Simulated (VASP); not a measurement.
Geometry relaxation of Fe (part 1 of 2)

The run: geometry relaxation of Fe (1 atom in the cell). Method and program: Kohn-Sham DFT of a periodic cell, r2SCAN with rVV10, VASP PAW PBE potentials, recommended, spin-polarised (VASP 6.6.1).

The structure was built on a prototype by a generator; it need not be a known phase. It belongs to a series of runs on one base structure; here: ladder = r2scan-rvv10.

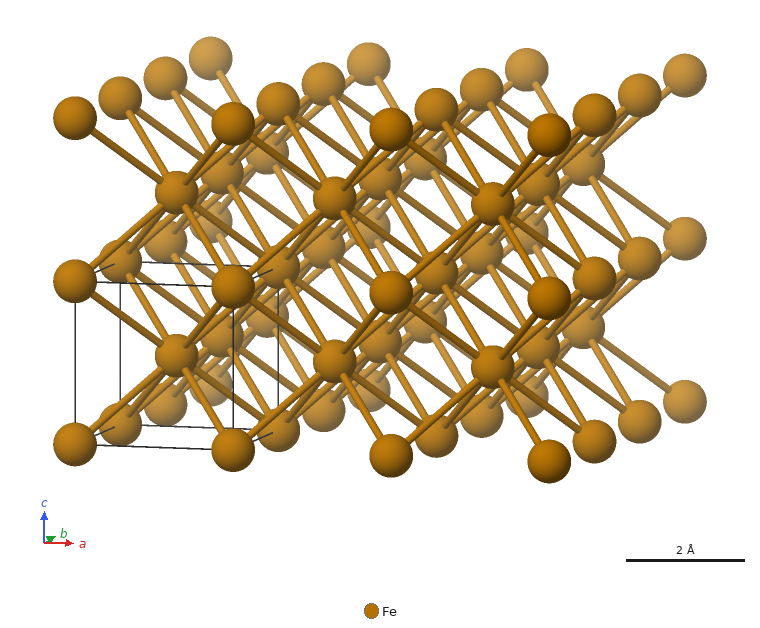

The starting structure (ball-and-stick view of the cell 2 times as large as that of the calculation, set on its symmetry axes, repeated 3 × 3 × 2, seen slightly off an axis).

**INCAR**
```
PREC = Accurate ; ENCUT = 600
EDIFF = 1E-7 ; ISMEAR = 1
SIGMA = 0.1 ; LREAL = False
LASPH = True ; NELM = 120
ALGO = Normal ; ISIF = 3
LWAVE = False ; LCHARG = False
ISPIN = 2 ; MAGMOM = 2.5
LORBIT = 11 ; LMAXMIX = 4
METAGGA = R2SCAN ; LMIXTAU = True
LUSE_VDW = True ; IVDW_NL = 2
BPARAM = 11.95 ; CPARAM = 0.0093
IBRION = 2 ; NSW = 40
EDIFFG = -0.005
```

**KPOINTS**
```
regular mesh
0
Gamma
  20 20 20
```

**POSCAR**
```
Fe
1.0
   -1.3950000000      1.3950000000      1.3950000000
    1.3950000000     -1.3950000000      1.3950000000
    1.3950000000      1.3950000000     -1.3950000000
Fe
1
Direct
    0.0000000000      0.0000000000      0.0000000000
```

Machine: 1 thread of Intel Xeon (Sapphire Rapids), 176 GiB of memory available, shared host.

Command:
```bash
cat potpaw_PBE.64/Fe/POTCAR > POTCAR
mpirun -np 1 vasp_std > vasp.out
```

**OSZICAR**
```
N       E                     dE             d eps       ncg     rms          rms(c)
DAV:   1     0.140748796566E+02    0.14075E+02   -0.46842E+03  9456   0.127E+03
DAV:   2    -0.152955953842E+02   -0.29370E+02   -0.27565E+02  9304   0.147E+02
DAV:   3    -0.156919175836E+02   -0.39632E+00   -0.39491E+00 10340   0.237E+01
DAV:   4    -0.156942224335E+02   -0.23048E-02   -0.23047E-02 10068   0.166E+00
DAV:   5    -0.156942482115E+02   -0.25778E-04   -0.25777E-04  9958   0.159E-01    0.130E+01
DAV:   6    -0.139555985994E+02    0.17386E+01   -0.21170E+01  9801   0.757E+01    0.798E+00
DAV:   7    -0.141357979853E+02   -0.18020E+00   -0.30999E+00 10958   0.248E+01    0.513E+00
DAV:   8    -0.141354374697E+02    0.36052E-03   -0.58577E-02 10417   0.256E+00    0.228E+00
DAV:   9    -0.141421805874E+02   -0.67431E-02   -0.11710E-01 11098   0.404E+00    0.105E+00
DAV:  10    -0.141422737580E+02   -0.93171E-04   -0.70272E-03  9616   0.120E+00    0.369E-01
DAV:  11    -0.141422506287E+02    0.23129E-04   -0.37636E-03  9419   0.105E+00    0.284E-01
DAV:  12    -0.141422107313E+02    0.39897E-04   -0.11336E-03  9608   0.481E-01    0.754E-02
DAV:  13    -0.141422323970E+02   -0.21666E-04   -0.10153E-04  9765   0.148E-01    0.539E-02
DAV:  14    -0.141422445090E+02   -0.12112E-04   -0.89814E-05 10930   0.110E-01    0.298E-02
DAV:  15    -0.141422388044E+02    0.57046E-05   -0.58760E-06  9664   0.356E-02    0.887E-03
DAV:  16    -0.141422390821E+02   -0.27766E-06   -0.17843E-06  9705   0.168E-02    0.258E-03
DAV:  17    -0.141422386664E+02    0.41568E-06   -0.64903E-07  8130   0.898E-03    0.570E-04
DAV:  18    -0.141422386524E+02    0.13966E-07   -0.23696E-08  4661   0.246E-03
   1 F= -.14142239E+02 E0= -.14142133E+02  d E =-.141422E+02  mag=     2.5481
       N       E                     dE             d eps       ncg     rms          rms(c)
DAV:   1    -0.156030238749E+02   -0.14608E+01   -0.36346E+01  9591   0.112E+02    0.116E+01
DAV:   2    -0.142659344118E+02    0.13371E+01   -0.15632E+01 10085   0.562E+01    0.124E+01
DAV:   3    -0.141665975665E+02    0.99337E-01   -0.10299E+00 10386   0.154E+01    0.450E+00
DAV:   4    -0.141566867005E+02    0.99109E-02   -0.25640E-02  9506   0.241E+00    0.129E+00
DAV:   5    -0.141441799815E+02    0.12507E-01   -0.30712E-02  9555   0.242E+00    0.528E-01
DAV:   6    -0.141452746864E+02   -0.10947E-02   -0.29015E-03  9425   0.794E-01    0.222E-01
DAV:   7    -0.141455355309E+02   -0.26084E-03   -0.17586E-03 10490   0.480E-01    0.538E-02
DAV:   8    -0.141455884687E+02   -0.52938E-04   -0.20562E-04 10018   0.161E-01    0.267E-02
DAV:   9    -0.141455910300E+02   -0.25613E-05   -0.12840E-05  9659   0.402E-02    0.692E-03
DAV:  10    -0.141455909876E+02    0.42376E-07   -0.20859E-06  9490   0.184E-02    0.161E-03
DAV:  11    -0.141455908163E+02    0.17130E-06   -0.41076E-07  9455   0.777E-03    0.122E-03
DAV:  12    -0.141455906264E+02    0.18987E-06   -0.66161E-08  4815   0.357E-03    0.646E-04
DAV:  13    -0.141455904556E+02    0.17086E-06   -0.66917E-09  4629   0.125E-03    0.176E-04
DAV:  14    -0.141455904623E+02   -0.67345E-08   -0.12541E-09  4624   0.571E-04
   2 F= -.14145590E+02 E0= -.14145622E+02  d E =-.335181E-02  mag=     2.6984
       N       E                     dE             d eps       ncg     rms          rms(c)
DAV:   1    -0.144964233591E+02   -0.35083E+00   -0.78941E+00  9646   0.491E+01    0.550E+00
DAV:   2    -0.141745114843E+02    0.32191E+00   -0.26684E+00  9910   0.255E+01    0.543E+00
DAV:   3    -0.141857213574E+02   -0.11210E-01   -0.12627E-01 10005   0.531E+00    0.212E+00
DAV:   4    -0.141814753766E+02    0.42460E-02   -0.31343E-03  9585   0.701E-01    0.464E-01
DAV:   5    -0.141785277239E+02    0.29477E-02   -0.76352E-03 11503   0.702E-01    0.780E-02
DAV:   6    -0.141786015614E+02   -0.73838E-04   -0.55318E-04 10001   0.339E-01    0.336E-02
DAV:   7    -0.141786053543E+02   -0.37929E-05   -0.26315E-05  9523   0.681E-02    0.244E-02
DAV:   8    -0.141786033002E+02    0.20541E-05   -0.25678E-06  9416   0.181E-02    0.710E-03
DAV:   9    -0.141786017418E+02    0.15584E-05   -0.11087E-06  9361   0.134E-02    0.206E-03
DAV:  10    -0.141786021550E+02   -0.41315E-06   -0.34570E-07  9318   0.798E-03    0.445E-04
DAV:  11    -0.141786022413E+02   -0.86312E-07   -0.13317E-08  4628   0.145E-03
   3 F= -.14178602E+02 E0= -.14178685E+02  d E =-.363636E-01  mag=     2.6478
```

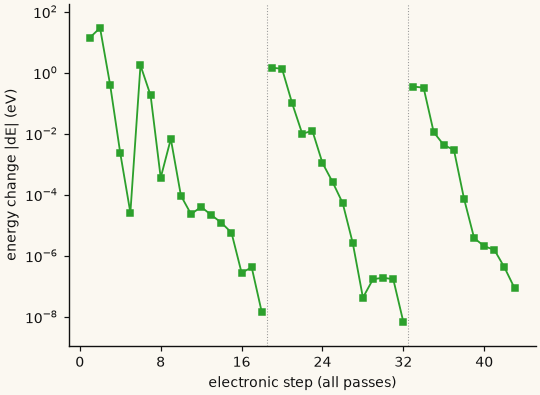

Convergence of the self-consistent field: energy change |dE| against the electronic step. Each stretch between dotted lines is the SCF of one geometry step of a relaxation. The 3 ionic steps take 11 to 18 electronic steps each. The density is held fixed in the first few steps, and dE rises again when its update begins.

**Parts of OUTCAR**
```
PREC = Accurate
   ENCUT = 600
   EDIFF = 1E-7
   ISMEAR = 1
   LREAL = False
   LASPH = True
   NELM = 120
   ISIF = 3
   ISPIN = 2
   LORBIT = 11
   METAGGA = R2SCAN
   IVDW_NL = 2
   BPARAM = 11.95
   IBRION = 2
   NSW = 40
   EDIFFG = -0.005

 ion  position               nearest neighbor table
   1  0.000  0.000  0.000-

  LATTYP: Found a body centered cubic cell.
 ALAT       =     2.7900000000

  Lattice vectors:

 A1 = (  -1.3950000000,   1.3950000000,   1.3950000000)
 A2 = (   1.3950000000,  -1.3950000000,   1.3950000000)
 A3 = (   1.3950000000,   1.3950000000,  -1.3950000000)

Analysis of symmetry for initial positions (statically):
=====================================================================
 Subroutine PRICEL returns:
 Original cell was already a primitive cell.

 Routine SETGRP: Setting up the symmetry group for a
 body centered cubic supercell.

 Subroutine GETGRP returns: Found 48 space group operations
 (whereof 48 operations were pure point group operations)
 out of a pool of 48 trial point group operations.

The static configuration has the point symmetry O_h .

Analysis of symmetry for dynamics (positions and initial velocities):
=====================================================================
 Subroutine PRICEL returns:
 Original cell was already a primitive cell.

 Routine SETGRP: Setting up the symmetry group for a
 body centered cubic supercell.

 Subroutine GETGRP returns: Found 48 space group operations
 (whereof 48 operations were pure point group operations)
 out of a pool of 48 trial point group operations.

The dynamic configuration has the point symmetry O_h .

Analysis of structural, dynamic, and magnetic symmetry:
=====================================================================
 Subroutine PRICEL returns:
 Original cell was already a primitive cell.

 Routine SETGRP: Setting up the symmetry group for a
 body centered cubic supercell.

 Subroutine GETGRP returns: Found 48 space group operations
 (whereof 48 operations were pure point group operations)
 out of a pool of 48 trial point group operations.

The overall configuration has the point symmetry O_h .

 Subroutine INISYM returns: Found 48 space group operations
 (whereof 48 operations are pure point group operations),
 and found     1 'primitive' translations

----------------------------------------------------------------------------------------

                                     Primitive cell

  volume of cell :      10.8588

  direct lattice vectors                    reciprocal lattice vectors
    -1.395000000  1.395000000  1.395000000     0.000000000  0.358422939  0.358422939
     1.395000000 -1.395000000  1.395000000     0.358422939  0.000000000  0.358422939
     1.395000000  1.395000000 -1.395000000     0.358422939  0.358422939  0.000000000

  length of vectors
     2.416210877  2.416210877  2.416210877     0.506886581  0.506886581  0.506886581

  position of ions in fractional coordinates (direct lattice)
     0.000000000  0.000000000  0.000000000

  ion indices of the primitive-cell ions
   primitive index   ion index
                 1           1

----------------------------------------------------------------------------------------

 KPOINTS: regular mesh

Automatic generation of k-mesh.
 Grid dimensions read from file:
 generate k-points for:   20   20   20

 Generating k-lattice:

  Cartesian coordinates                     Fractional coordinates (reciprocal lattice)
     0.000000000  0.017921147  0.017921147     0.050000000  0.000000000  0.000000000
     0.017921147  0.000000000  0.017921147     0.000000000  0.050000000  0.000000000
     0.017921147  0.017921147  0.000000000     0.000000000  0.000000000  0.050000000

  Length of vectors
     0.025344329  0.025344329  0.025344329

  Shift w.r.t. Gamma in fractional coordinates (k-lattice)
     0.000000000  0.000000000  0.000000000

 Subroutine IBZKPT returns following result:
 ===========================================

 Found    256 irreducible k-points:

 Following reciprocal coordinates:
            Coordinates               Weight
  0.000000  0.000000  0.000000      1.000000
  0.050000  0.000000  0.000000     12.000000
  0.100000  0.000000  0.000000     12.000000
  0.150000  0.000000  0.000000     12.000000
  0.200000  0.000000  0.000000     12.000000
  0.250000  0.000000  0.000000     12.000000
  0.300000  0.000000  0.000000     12.000000
  0.350000  0.000000  0.000000     12.000000
  0.400000  0.000000  0.000000     12.000000
  0.450000  0.000000  0.000000     12.000000
  0.500000  0.000000  0.000000      6.000000
  0.050000  0.050000  0.000000     24.000000
  0.100000  0.050000  0.000000     48.000000
  0.150000  0.050000 -0.000000     48.000000
  0.200000  0.050000  0.000000     48.000000
  0.250000  0.050000 -0.000000     48.000000
  0.300000  0.050000 -0.000000     48.000000
  0.350000  0.050000  0.000000     48.000000
  0.400000  0.050000  0.000000     48.000000
  0.450000  0.050000  0.000000     48.000000
  0.100000  0.100000  0.000000     24.000000
  0.150000  0.100000  0.000000     48.000000
  0.200000  0.100000  0.000000     48.000000
  0.250000  0.100000  0.000000     48.000000
 [... further k-points ...]
   k-points           NKPTS =    256   k-points in BZ     NKDIM =    256   number of bands    NBANDS=      9
   number of dos      NEDOS =    301   number of ions     NIONS =      1
   total plane-waves  NPLWV =   8000
   dimension x,y,z NGX =    20 NGY =   20 NGZ =   20
   dimension x,y,z NGXF=    40 NGYF=   40 NGZF=   40
   ions per type =               1
   NGX,Y,Z   is equivalent  to a cutoff of  13.76, 13.76, 13.76 a.u.
   NGXF,Y,Z  is equivalent  to a cutoff of  27.52, 27.52, 27.52 a.u.
 SYSTEM =  unknown system
   PREC   = accura    normal or accurate (medium, high low for compatibility)
   ISTART =      0    job   : 0-new  1-cont  2-samecut
   ICHARG =      2    charge: 1-file 2-atom 10-const
   ISPIN  =      2    spin polarized calculation?
   LNONCOLLINEAR =      F non collinear calculations
   LSORBIT =      F    spin-orbit coupling
   LASPH  =      T    aspherical Exc in radial PAW
   ENCUT  =  600.0 eV  44.10 Ry    6.64 a.u.   4.83  4.83  4.83*2*pi/ulx,y,z
   NELM   =    120;   NELMIN=  2; NELMDL= -5     # of ELM steps
   EDIFF  = 0.1E-06   stopping-criterion for ELM
   LREAL  =      F    real-space projection
   EDIFFG = -.5E-02   stopping-criterion for IOM
   NSW    =     40    number of steps for IOM
   IBRION =      2    ionic relax: 0-MD 1-quasi-New 2-CG
   NFREE  =      1    steps in history (QN), initial steepest desc. (CG)
   ISIF   =      3    stress and relaxation
   ISYM   =      2    0-nonsym 1-usesym 2-fastsym
   POTIM  = 0.5000    time-step for ionic-motion
   TEBEG  =    0.0;   TEEND  =   0.0 temperature during run
   PSTRESS=    0.0 pullay stress
   NELECT =       8.0000    total number of electrons
   NUPDOWN=      -1.0000    fix difference up-down
   EMIN   =  10.00;   EMAX   =-10.00  energy-range for DOS
   EFERMI =   0.00;   METHOD = LEGACY
   ISMEAR =     1;   SIGMA  =   0.10  broadening in eV -4-tet -1-fermi 0-gaus
   EFERMI_NEDOS =   21; number of points for ismear=-14 and -15
   IALGO  =     38    algorithm
   IMIX   =      4    mixing-type and parameters
     AMIX     =   0.40;   BMIX     =  1.00
     AMIX_MAG =   1.60;   BMIX_MAG =  1.00
  volume/ion in A,a.u.               =      10.86        73.28
  Fermi-wavevector in a.u.,A,eV,Ry     =   1.478577  2.794105 29.744921  2.186190
  Thomas-Fermi vector in A             =   2.592841
   LORBIT       =     11    0 simple, 1 ext, 2 COOP (PROOUT), +10 PAW based schemes
   METAGGA = R2SCAN    functional components
   LHFCALC =     F    Hartree Fock is set to
   AEXX    =    0.0000 exact exchange contribution
   IVDW_NL    =     2    kernel type
   BPARAM     =11.9500
   IVDW    =     0    specifies the selected vdW correction
   LEPSILON=     F    determine dielectric tensor
   LRPA    =     F    only Hartree local field effects (RPA)
 conjugate gradient relaxation of ions
 spin polarized calculation
 Methfessel and Paxton  Order N= 1 SIGMA  =   0.10
  energy-cutoff  :      600.00
  volume of cell :       10.86
 maximum number of plane-waves:       374
   NGX =  9   NGY =  9   NGZ =  9

--------------------------------------- Ionic step        1  -------------------------------------------
```

The VASP run behind this took 8.1 min of wall time on one MPI rank of Intel Xeon Platinum 8488C (Sapphire Rapids). The machine was shared with other jobs, which can slow a run.
